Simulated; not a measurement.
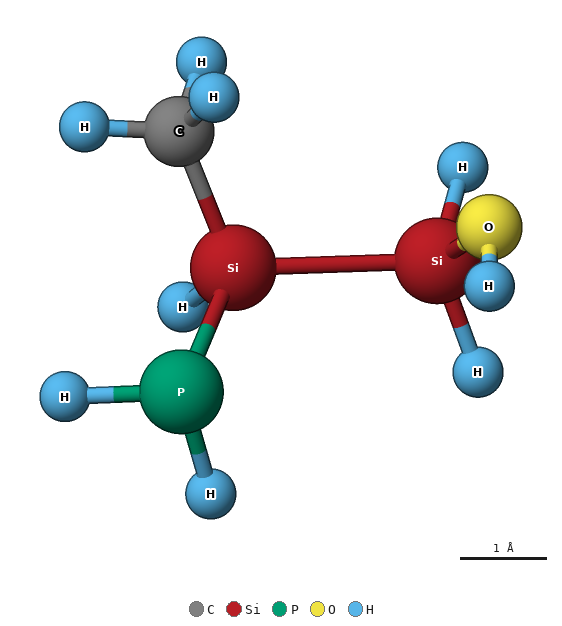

**Figure 1.** The input geometry (ball-and-stick view, seen at a tilt).

Run report: CH9OPSi2, geometry relaxation

The run: geometry relaxation of CH9OPSi2, SMILES C[SiH](P)[SiH2]O. Method and program: RKS PBE-D4/STO-3G.

It belongs to a series of runs on one base structure; here: start relaxed.

### The program's output
```
The last accepted step is kept in [file] (removed where the run ends without a failure and the disk answers)
Engine: dft, x86_64-unknown-linux-gnu
Functional definition: PBE
  parameter kappa = 0.804
  parameter beta = 0.06672455060314922
  exchange = pbe_x(kappa = kappa, mu = beta*pi^2/3)
  correlation = pbe_c(beta = beta)
620 factors; integrals over basis functions are off by at most 1.4e-5 eV
mean field evaluation 1: about -27925.9274 eV, gradient 2.7e1 eV
mean field evaluation 2: about -27921.5957 eV, gradient 4.8e1 eV
mean field evaluation 4: about -27928.2781 eV, gradient 2.2e0 eV
mean field evaluation 8: about -27928.2104 eV, gradient 8.9e-2 eV
mean field -27928.21040775 eV, -1026.3428020640 hartree, gradient 2.8e-5 eV, S^2 0.000000; 0 other end points of the search recorded, 0 dependent functions left out
the calculation of the forces begins
reference -27928.21043491 eV, -1026.3428030619 hartree; 33, 33 occupied and 13, 13 virtual orbitals, 620 factors
relax step   1: F+E_penalty+E_count = -27928.57520865 eV  Δ(F+E_penalty+E_count) = +0.000e0 eV  max|allowed force component| = 3.991e0 eV/Å  Δτ_max = 0.0000 Å  (23 SCF iters, accepted)
these checks for a lower state are left out or cut short: starts, cluster_reference, orbital_swaps, neighbouring_geometries, increment
620 factors; integrals over basis functions are off by at most 2.6e-5 eV
mean field evaluation 16: about -27928.2048 eV, gradient 1.0e1 eV
mean field -27928.76147982 eV, -1026.3630535890 hartree, gradient 8.8e-6 eV, S^2 0.000000; 0 other end points of the search recorded, 0 dependent functions left out
the calculation of the forces begins
reference -27928.76150689 eV, -1026.3630545837 hartree; 33, 33 occupied and 13, 13 virtual orbitals, 620 factors
relax step   2: F+E_penalty+E_count = -27929.12809689 eV  Δ(F+E_penalty+E_count) = -5.529e-1 eV  max|allowed force component| = 1.729e0 eV/Å  Δτ_max = 0.1947 Å  (30 SCF iters, accepted)
these checks for a lower state are left out or cut short: starts, cluster_reference, orbital_swaps, neighbouring_geometries, increment
620 factors; integrals over basis functions are off by at most 1.7e-5 eV
mean field -27929.02989257 eV, -1026.3729175755 hartree, gradient 2.0e-5 eV, S^2 0.000000; 0 other end points of the search recorded, 0 dependent functions left out
the calculation of the forces begins
reference -27929.02991969 eV, -1026.3729185721 hartree; 33, 33 occupied and 13, 13 virtual orbitals, 620 factors
relax step   3: F+E_penalty+E_count = -27929.39156591 eV  Δ(F+E_penalty+E_count) = -2.635e-1 eV  max|allowed force component| = 9.272e-1 eV/Å  Δτ_max = 0.1224 Å  (24 SCF iters, accepted)
these checks for a lower state are left out or cut short: starts, cluster_reference, orbital_swaps, neighbouring_geometries, increment
620 factors; integrals over basis functions are off by at most 1.8e-5 eV
mean field evaluation 32: about -27929.1287 eV, gradient 1.8e-1 eV
mean field -27929.04606715 eV, -1026.3735119805 hartree, gradient 2.0e-5 eV, S^2 0.000000; 0 other end points of the search recorded, 0 dependent functions left out
the calculation of the forces begins
reference -27929.04609391 eV, -1026.3735129637 hartree; 33, 33 occupied and 13, 13 virtual orbitals, 620 factors
relax step   4: F+E_penalty+E_count = -27929.40710649 eV  Δ(F+E_penalty+E_count) = -1.554e-2 eV  max|allowed force component| = 1.143e0 eV/Å  Δτ_max = 0.1734 Å  (24 SCF iters, accepted)
these checks for a lower state are left out or cut short: starts, cluster_reference, orbital_swaps, neighbouring_geometries, increment
620 factors; integrals over basis functions are off by at most 1.7e-5 eV
mean field -27929.09525226 eV, -1026.3753194999 hartree, gradient 9.0e-6 eV, S^2 0.000000; 0 other end points of the search recorded, 0 dependent functions left out
the calculation of the forces begins
reference -27929.09527919 eV, -1026.3753204894 hartree; 33, 33 occupied and 13, 13 virtual orbitals, 620 factors
relax step   5: F+E_penalty+E_count = -27929.45688444 eV  Δ(F+E_penalty+E_count) = -4.978e-2 eV  max|allowed force component| = 1.078e-1 eV/Å  Δτ_max = 0.0753 Å  (25 SCF iters, accepted)
these checks for a lower state are left out or cut short: starts, cluster_reference, orbital_swaps, neighbouring_geometries, increment
620 factors; integrals over basis functions are off by at most 1.7e-5 eV
mean field -27929.09650828 eV, -1026.3753656576 hartree, gradient 1.4e-5 eV, S^2 0.000000; 0 other end points of the search recorded, 0 dependent functions left out
the calculation of the forces begins
reference -27929.09653513 eV, -1026.3753666445 hartree; 33, 33 occupied and 13, 13 virtual orbitals, 620 factors
relax step   6: F+E_penalty+E_count = -27929.45801806 eV  Δ(F+E_penalty+E_count) = -1.134e-3 eV  max|allowed force component| = 3.880e-2 eV/Å  Δτ_max = 0.0164 Å  (25 SCF iters, accepted)
these checks for a lower state are left out or cut short: starts, cluster_reference, orbital_swaps, neighbouring_geometries, increment
620 factors; integrals over basis functions are off by at most 1.7e-5 eV
mean field -27929.09660967 eV, -1026.3753693838 hartree, gradient 1.3e-5 eV, S^2 0.000000; 0 other end points of the search recorded, 0 dependent functions left out
the calculation of the forces begins
reference -27929.09663650 eV, -1026.3753703696 hartree; 33, 33 occupied and 13, 13 virtual orbitals, 620 factors
relax step   7: F+E_penalty+E_count = -27929.45820871 eV  Δ(F+E_penalty+E_count) = -1.907e-4 eV  max|allowed force component| = 7.089e-3 eV/Å  Δτ_max = 0.0099 Å  (20 SCF iters, accepted)
620 factors; integrals over basis functions are off by at most 1.7e-5 eV
mean field evaluation 64: about -27929.1787 eV, gradient 5.4e-1 eV
```

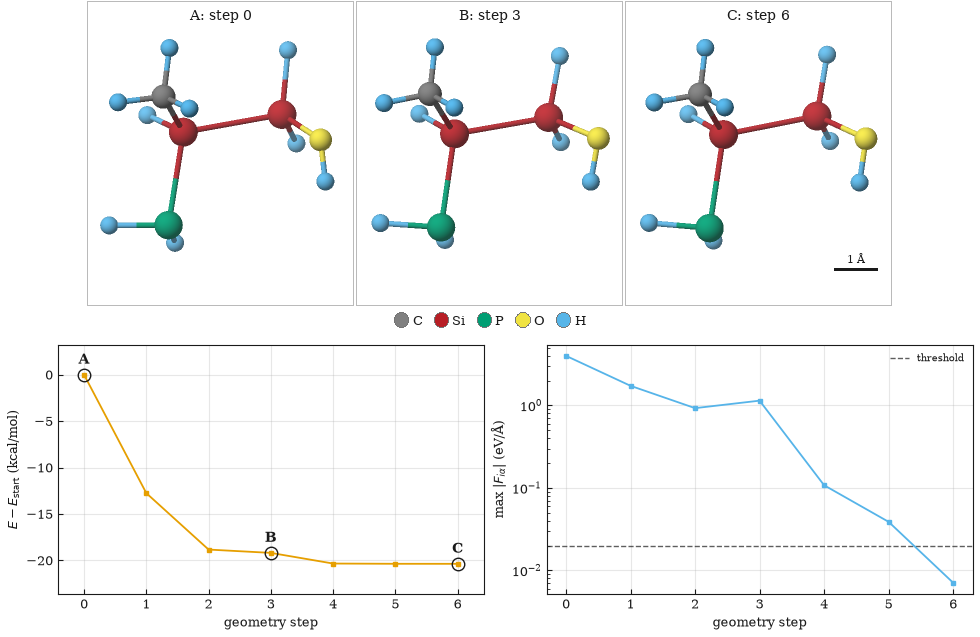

**Figure 2.** Frames of the relaxation (ball-and-stick view, seen at a tilt) above the curves, on which the letters mark them (the first geometry is step 0 here and step 1 in the log).

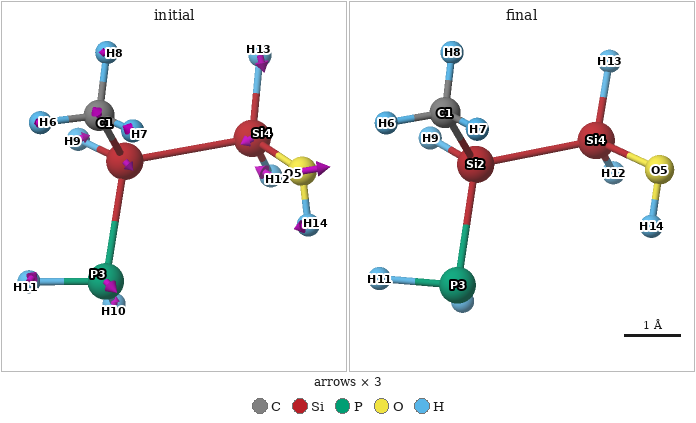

**Figure 3.** Before (left) and after (right) the relaxation, at one scale (ball-and-stick view, seen at a tilt). The pink arrows give the displacements, magnified 3 times. Over 6 geometry steps the energy falls by 20.4 kcal/mol. The largest force component goes from 4 to 0.0071 eV/Å. O5 moves most after the best rigid fit: 0.17 Å. Largest moves by element: O 0.17 Å, H 0.13 Å, P 0.11 Å, Si 0.08 Å, C 0.08 Å. Among the contacts that change: Si2–Si4 2.395 → 2.277 Å, Si4–O5 1.628 → 1.742 Å, C1–Si2 1.780 → 1.890 Å, O5–H14 0.981 → 1.036 Å. Among the angles that change: Si4–O5–H14 118.0° → 102.3°, H12–Si4–H13 114.4° → 107.3°, Si2–Si4–O5 108.4° → 115.3°. (Atoms are counted from 1 in the order of the input.)

```
mean field -27929.09660967 eV, -1026.3753693838 hartree, gradient 1.3e-5 eV, S^2 0.000000; 1 other end points of the search recorded, 0 dependent functions left out
the calculation of the forces begins
reference -27929.09663650 eV, -1026.3753703696 hartree; 33, 33 occupied and 13, 13 virtual orbitals, 620 factors
Total energy: -27929.45823554 eV, -1026.3886588894 hartree
Atom 0 at    -1.773585     0.795709    -0.199083 Å, force     0.005323    -0.004637     0.001818 eV/Å
Atom 1 at    -0.338244    -0.424608    -0.344929 Å, force     0.002962     0.003907     0.001590 eV/Å
Atom 2 at    -0.340290    -1.748838     1.457411 Å, force    -0.003465    -0.007089     0.004444 eV/Å
Atom 3 at     1.647941     0.669992    -0.551329 Å, force     0.005542     0.000316     0.005758 eV/Å
Atom 4 at     2.109588     1.639820     0.819727 Å, force    -0.000764    -0.001380    -0.002156 eV/Å
Atom 5 at    -2.741286     0.271004    -0.124556 Å, force    -0.002536    -0.000950    -0.000183 eV/Å
Atom 6 at    -1.671977     1.434122     0.694541 Å, force     0.000137     0.002471     0.001215 eV/Å
Atom 7 at    -1.823524     1.460153    -1.078239 Å, force     0.001315     0.001248    -0.002479 eV/Å
Atom 8 at    -0.561698    -1.208433    -1.560431 Å, force    -0.001927    -0.001006     0.000594 eV/Å
Atom 9 at     0.497635    -2.710352     0.827659 Å, force     0.001630     0.000800    -0.001789 eV/Å
Atom 10 at    -1.502995    -2.448435     1.033276 Å, force    -0.003366     0.002695    -0.002868 eV/Å
Atom 11 at     2.689904    -0.315793    -0.865274 Å, force     0.002389     0.000271    -0.000579 eV/Å
Atom 12 at     1.607890     1.623590    -1.652735 Å, force    -0.005737     0.000847    -0.002858 eV/Å
Atom 13 at     2.187741     0.933070     1.572962 Å, force    -0.001503     0.002506    -0.002505 eV/Å
Dipole moment:    -0.065541    -0.257089    -0.038045 e Å
```

### Trajectory as extended XYZ (Å, eV, eV/Å), 7 frames, from step=1 to step=7
```
14
Properties=species:S:1:pos:R:3:forces:R:3 step=1 energy=-27928.57521
C    -1.7075    0.7537   -0.1850   -2.7246   3.3211  -0.8019
Si   -0.3879   -0.4212   -0.4048    3.4173  -1.4967  -0.0836
P    -0.3865   -1.7719    1.3584    1.0424   0.7816   1.3948
Si    1.7124    0.7159   -0.5808   -2.6600  -1.9136  -1.8716
O     1.9745    1.5308    0.8035   -0.0125   3.9914   0.5835
H    -2.7229    0.3095   -0.1039    0.2888  -0.0501   0.0342
H    -1.5916    1.4194    0.6999    0.1233  -0.4172  -0.1454
H    -1.7842    1.4886   -1.0645    0.1566  -1.0206   1.0131
H    -0.6190   -1.2574   -1.5542   -0.2445  -0.0700  -0.6733
H     0.5087   -2.7575    0.8568   -0.3637   0.0046  -0.3443
H    -1.5553   -2.4773    1.1016   -0.5382  -0.5456  -0.6473
H     2.7537   -0.2645   -0.7674    0.5179  -0.3687  -0.5292
H     1.5568    1.6853   -1.7285    0.5236  -0.5132   0.9880
H     2.2359    1.0176    1.5979    0.4738  -1.7031   1.0830
14
Properties=species:S:1:pos:R:3:forces:R:3 step=2 energy=-27929.12810
C    -1.7213    0.7492   -0.2008   -1.1739   1.1159  -0.0163
Si   -0.3867   -0.5108   -0.3707    0.7742   0.0989   0.2900
P    -0.3438   -1.7361    1.5088   -0.5185  -0.9926  -1.6635
Si    1.5632    0.6330   -0.4870    0.8017  -0.4960  -1.3393
O     2.0653    1.6356    0.7795   -0.0070   1.7289   0.2393
H    -2.7324    0.3094   -0.1187    0.0796  -0.0754  -0.0192
H    -1.5867    1.3769    0.7006    0.0620  -0.1004  -0.0729
H    -1.7605    1.4516   -1.0627    0.0995  -0.2688   0.1997
H    -0.6396   -1.2324   -1.6241    0.1052  -0.1554   0.2437
H     0.4568   -2.6880    0.7781    0.0723   0.2239   0.5962
H    -1.4853   -2.4247    0.9470    0.1722   0.1621   0.7786
H     2.6544   -0.3018   -0.8250   -0.1664  -0.0861   0.1111
H     1.5890    1.5902   -1.6083   -0.2711  -0.2001   0.2722
H     2.3148    1.1187    1.6124   -0.0298  -0.9548   0.3802
14
Properties=species:S:1:pos:R:3:forces:R:3 step=3 energy=-27929.39157
C    -1.7501    0.7902   -0.1959   -0.3386   0.3745   0.0627
Si   -0.3416   -0.4425   -0.3574   -0.0733  -0.4445  -0.0288
P    -0.3582   -1.7710    1.4592   -0.2063  -0.4434  -0.4867
Si    1.6384    0.6505   -0.5618    0.3522  -0.2377   0.0035
O     2.0346    1.6354    0.7927    0.1664   0.9272   0.1767
H    -2.7397    0.3072   -0.0997    0.1194  -0.0968  -0.0184
H    -1.6228    1.4315    0.6943    0.0335  -0.0317  -0.0168
H    -1.8106    1.4660   -1.0680    0.0687  -0.0664   0.0027
H    -0.5856   -1.2216   -1.5780    0.0189   0.0386   0.1030
H     0.4757   -2.7456    0.8168   -0.1063   0.2195   0.1715
H    -1.5309   -2.4975    1.0341    0.3813   0.3564   0.1290
H     2.7235   -0.3026   -0.8681   -0.1808   0.0286   0.0435
H     1.6291    1.6271   -1.6509   -0.1165  -0.1002   0.0668
H     2.2253    1.0439    1.6117   -0.1186  -0.5240  -0.2087
14
Properties=species:S:1:pos:R:3:forces:R:3 step=4 energy=-27929.40711
C    -1.8018    0.7963   -0.2080    0.1928  -0.1194   0.0495
Si   -0.3471   -0.4074   -0.3508    0.0560   0.0452   0.0152
P    -0.3396   -1.7242    1.4520   -0.0243  -0.1287   0.0634
Si    1.6619    0.6652   -0.5152   -0.2322   0.1532  -1.1426
O     2.1452    1.6511    0.8118    0.0109  -0.1105   0.2606
H    -2.7462    0.2281   -0.1400   -0.0379   0.1383   0.0010
H    -1.7071    1.4202    0.7001   -0.0906  -0.0161  -0.1299
H    -1.8619    1.4644   -1.0864   -0.0251  -0.0392   0.1065
H    -0.5666   -1.2005   -1.5634    0.0524   0.0496   0.0199
H     0.5001   -2.6892    0.8251   -0.0310   0.0508   0.0151
H    -1.5024   -2.4372    1.0473    0.0208   0.0317  -0.0090
H     2.6892   -0.3347   -0.8479   -0.0368   0.0458   0.0877
H     1.6367    1.6371   -1.6082   -0.0453  -0.1894  -0.0385
H     2.2266    0.9018    1.5124    0.1904   0.0888   0.7012
14
Properties=species:S:1:pos:R:3:forces:R:3 step=5 energy=-27929.45688
C    -1.7756    0.7974   -0.2005   -0.0138  -0.0785   0.0146
Si   -0.3407   -0.4256   -0.3507    0.0203   0.0447   0.0277
P    -0.3402   -1.7470    1.4542   -0.0320  -0.0341  -0.0192
Si    1.6486    0.6684   -0.5481   -0.0469  -0.0557  -0.0582
O     2.1008    1.6417    0.8201    0.0537   0.0038   0.1078
H    -2.7415    0.2672   -0.1234    0.0216   0.0409  -0.0059
H    -1.6736    1.4349    0.6944    0.0057  -0.0120  -0.0185
H    -1.8295    1.4615   -1.0794   -0.0007   0.0052  -0.0050
H    -0.5623   -1.2094   -1.5675   -0.0079   0.0118   0.0154
H     0.5005   -2.7092    0.8266   -0.0289   0.0135   0.0044
H    -1.5058   -2.4492    1.0354    0.0484   0.0180   0.0032
H     2.6858   -0.3250   -0.8596    0.0041   0.0437   0.0074
H     1.6086    1.6255   -1.6484    0.0072  -0.0307   0.0140
H     2.2120    0.9397    1.5757   -0.0309   0.0294  -0.0876
14
Properties=species:S:1:pos:R:3:forces:R:3 step=6 energy=-27929.45802
C    -1.7774    0.7949   -0.2002    0.0228  -0.0276   0.0110
Si   -0.3388   -0.4231   -0.3468   -0.0193   0.0115   0.0074
P    -0.3403   -1.7458    1.4567   -0.0074  -0.0241  -0.0047
Si    1.6491    0.6698   -0.5498    0.0037  -0.0045  -0.0124
O     2.1121    1.6394    0.8204    0.0069  -0.0230   0.0388
H    -2.7441    0.2678   -0.1244    0.0105   0.0057  -0.0024
H    -1.6753    1.4329    0.6938   -0.0048   0.0054  -0.0026
H    -1.8291    1.4588   -1.0793   -0.0020   0.0093  -0.0078
H    -0.5619   -1.2065   -1.5629    0.0024  -0.0008   0.0058
H     0.4977   -2.7077    0.8270   -0.0010   0.0045   0.0041
H    -1.5032   -2.4478    1.0351    0.0067   0.0130  -0.0023
H     2.6894   -0.3183   -0.8638   -0.0029   0.0074   0.0021
H     1.6112    1.6244   -1.6507   -0.0063  -0.0044  -0.0003
H     2.1976    0.9322    1.5737   -0.0093   0.0275  -0.0367
14
Properties=species:S:1:pos:R:3:forces:R:3 step=7 energy=-27929.45821
C    -1.7736    0.7957   -0.1991    0.0053  -0.0046   0.0018
Si   -0.3382   -0.4246   -0.3449    0.0030   0.0039   0.0016
P    -0.3403   -1.7488    1.4574   -0.0035  -0.0071   0.0044
Si    1.6479    0.6700   -0.5513    0.0055   0.0003   0.0058
O     2.1096    1.6398    0.8197   -0.0008  -0.0014  -0.0022
H    -2.7413    0.2710   -0.1246   -0.0025  -0.0009  -0.0002
H    -1.6720    1.4341    0.6945    0.0001   0.0025   0.0012
H    -1.8235    1.4602   -1.0782    0.0013   0.0012  -0.0025
H    -0.5617   -1.2084   -1.5604   -0.0019  -0.0010   0.0006
H     0.4976   -2.7104    0.8277    0.0016   0.0008  -0.0018
H    -1.5030   -2.4484    1.0333   -0.0034   0.0027  -0.0029
H     2.6899   -0.3158   -0.8653    0.0024   0.0003  -0.0006
H     1.6079    1.6236   -1.6527   -0.0057   0.0008  -0.0029
H     2.1877    0.9331    1.5730   -0.0015   0.0025  -0.0025
```

The run was set up as follows.

### Input
```yaml
crystal:
  periodic: [false, false, false]
  atoms:
    - { symbol: C, position_ang: [-1.7075, 0.7537, -0.185] }
    - { symbol: Si, position_ang: [-0.3879, -0.4212, -0.4048] }
    - { symbol: P, position_ang: [-0.3865, -1.7719, 1.3584] }
    - { symbol: Si, position_ang: [1.7124, 0.7159, -0.5808] }
    - { symbol: O, position_ang: [1.9745, 1.5308, 0.8035] }
    - { symbol: H, position_ang: [-2.7229, 0.3095, -0.1039] }
    - { symbol: H, position_ang: [-1.5916, 1.4194, 0.6999] }
    - { symbol: H, position_ang: [-1.7842, 1.4886, -1.0645] }
    - { symbol: H, position_ang: [-0.619, -1.2574, -1.5542] }
    - { symbol: H, position_ang: [0.5087, -2.7575, 0.8568] }
    - { symbol: H, position_ang: [-1.5553, -2.4773, 1.1016] }
    - { symbol: H, position_ang: [2.7537, -0.2645, -0.7674] }
    - { symbol: H, position_ang: [1.5568, 1.6853, -1.7285] }
    - { symbol: H, position_ang: [2.2359, 1.0176, 1.5979] }
basis:
  gaussian: { orbitals: STO-3G }
hamiltonian:
  xc: pbe
  dispersion: d4
relax:
  f_tol: 0.02
  max_steps: 40
```

Launched with:
```bash
dft run input.yaml --threads 1 --pin off --max-ram 2048MiB --backend cpu --events-out ev --progress --plain --runs-dir out
```

### Summary

```json
{"quantity": "outcome", "value": "converged"}
{"quantity": "total energy", "value": "−27929.4582 eV"}
{"quantity": "mean-field energy", "value": "−27929.0966 eV"}
{"quantity": "largest force (length of the vector) at the end", "value": "0.009 eV/Å"}
{"quantity": "hardware", "value": "1 thread of Intel Xeon @ 2.50GHz (Skylake/Cascade Lake), 12 GiB of memory available, shared host"}
{"quantity": "wall time", "value": "32 s"}
{"quantity": "peak memory", "value": "0.17 GiB"}
```
